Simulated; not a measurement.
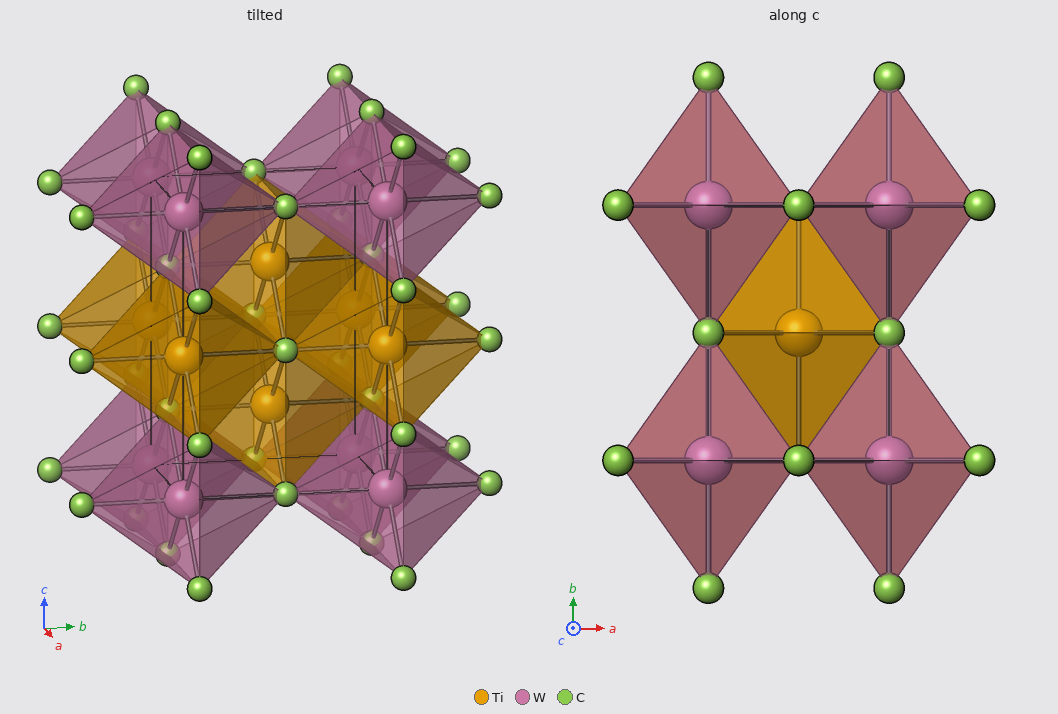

Polyhedral representation of a periodic structure, projected slightly off an axis and along the c axis. The wireframe shows the conventional unit cell. Some atoms of the next cells are drawn as well.

Ti$_{3}$WC$_{4}$, space group Pmmm (No. 47), a = 3.063 Å, b = 4.328 Å, c = 6.145 Å, α = 90.00°, β = 90.00°, γ = 90.00°. Origin of the cell: a structure type filled with these elements by a generator (whether the compound takes this form wasn't checked). Earlier steps of the study, as a rule a relaxation of our own, may have changed the cell and positions, so they can lie some per cent off the listed ones. It went into a calculation with the program.

This one geometry was computed with an electronic-structure code (DFT, plane waves, PAW) at three levels of theory: PBE with spin-orbit coupling, PBE and PBEsol.

### Which level gives the highest pressure at this volume, and what does that say about its equilibrium volume?

Highest: PBE with spin-orbit coupling (-0.1 GPa) and PBE (0.0 GPa), which points to the largest equilibrium volume. Lowest, with the smallest volume: PBEsol (-7.5 GPa). Levels within 0.5 GPa of each other can't be told apart.

### How does the band gap change with the level of theory?

All levels give a metal.

### Collect the results in a table.

| level | cutoff (eV) | k-mesh of the run's cell | gap (eV) | pressure (GPa) |
| --- | --- | --- | --- | --- |
| PBE with spin-orbit coupling | 420 | 12×10×6 | metal | -0.1 |
| PBE | 420 | 12×10×6 | metal | 0.0 |
| PBEsol | 420 | 12×10×6 | metal | -7.5 |

Gaps are taken on the k-mesh or band path of each run.

Wall time of the runs with 8 atoms in the input: PBEsol single point, 66 s; PBE single point, 71 s; PBE single point with spin-orbit coupling, 2.5 min. They ran on 4 threads of Intel Xeon Platinum 8259CL (Skylake/Cascade Lake). Launch command: `dft run input.yaml --threads 4 --pin off --max-ram 8192MiB --backend cpu --events-out ev --progress --plain --runs-dir out`. This isn't a like-for-like benchmark. The hosts were shared, so the times are rough. The program was a development build.
